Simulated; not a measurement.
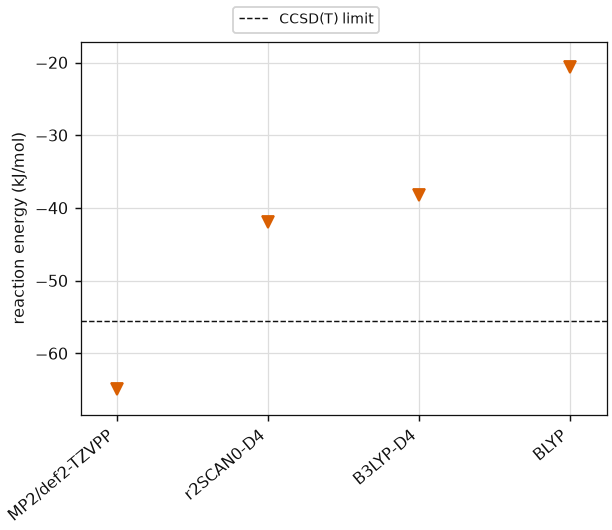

Electronic reaction energy of C₆H₅F (Fc1ccccc1) + CH₄O (CO) → C₇H₈O (OCc1ccccc1) + HF (F) (SMILES in brackets) at several levels (functionals in def2-TZVPP unless a basis is named), isolated molecules at PBE0-D4 triple-zeta geometries, minima by their frequencies, no zero-point or thermal terms. The line is frozen-core CCSD(T) at the basis limit (MP2 extrapolated from triple and quadruple zeta, plus CCSD(T) less MP2 in a smaller set). No dispersion term is added to BLYP. The distance of MP2/def2-TZVPP to the limit includes basis error.

Question: What range do the values span, the line included?

Answer: From −64.9 kJ/mol (MP2/def2-TZVPP) to −20.7 kJ/mol (BLYP).

Question: Which level comes closest to the line (CCSD(T) limit), and which misses most?

Answer: Closest MP2/def2-TZVPP (−64.9 kJ/mol), against −55.6 kJ/mol; farthest BLYP (−20.7 kJ/mol).

Note: one conformer of each flexible molecule.
